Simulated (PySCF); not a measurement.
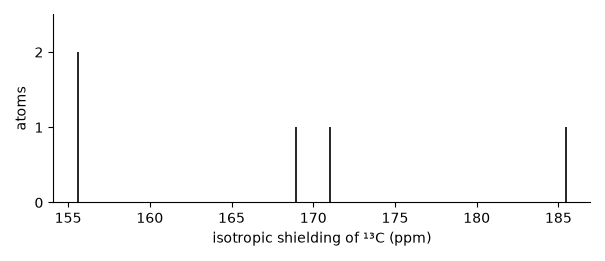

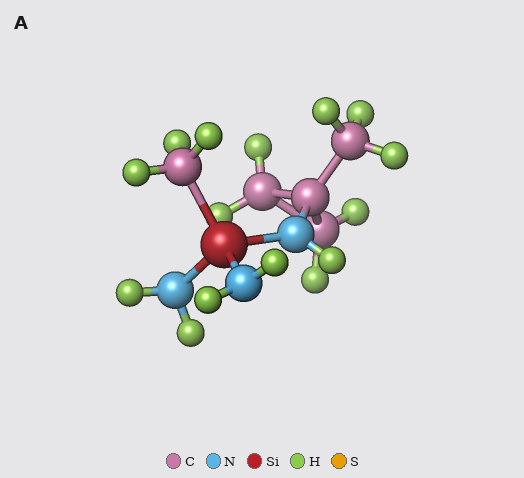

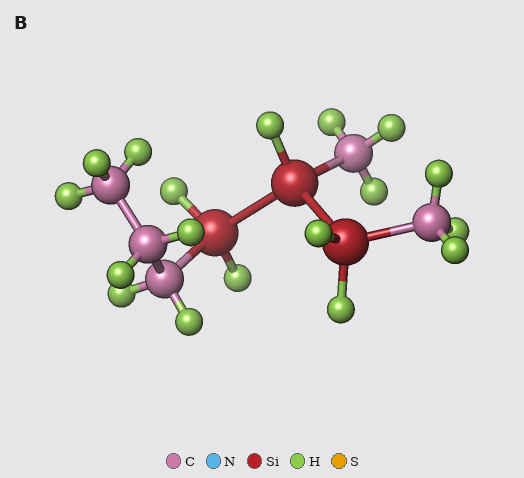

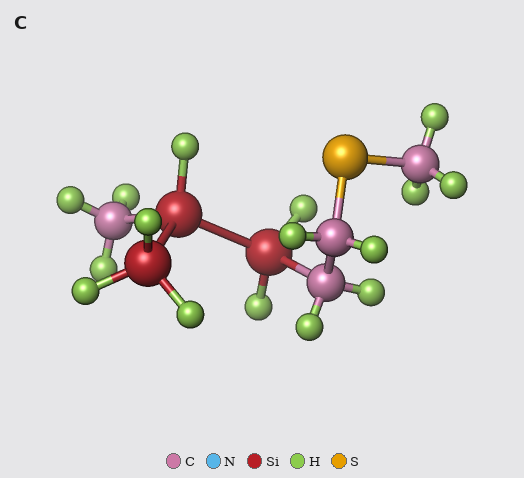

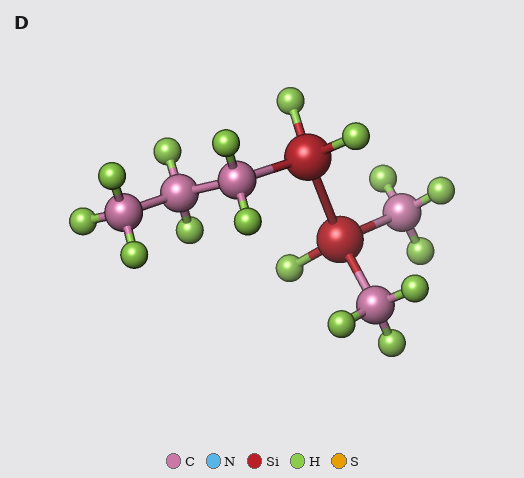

The sticks are computed shieldings of one of the molecules, for one fixed geometry (GFN2-xTB) with near-equal lines merged to their mean. Low shielding means a high chemical shift. Method: GIAO PBE0/pcSseg-1 NMR shielding, non-relativistic, gas phase (PySCF 2.14.0).

Match the spectrum to a structure.

Answer. A, `CC1(N[Si](C)(N)N)CC1`. Its 5 C atoms give lines at 155.6 (2 atoms), 169.0, 171.0, 185.5 ppm.

The geometry is semi-empirical. Around Si such bond lengths and angles can be off by a tenth of an ångström or more and by several degrees, and values that hang on the shape move with them.

Cost: 4 timed runs behind this (PBE0/pcSseg-1 NMR shielding; inputs of 23 to 26 atoms) took 74 s to 2.2 min of wall time each, on one thread of Arm Neoverse N1. The hosts were shared with other jobs.
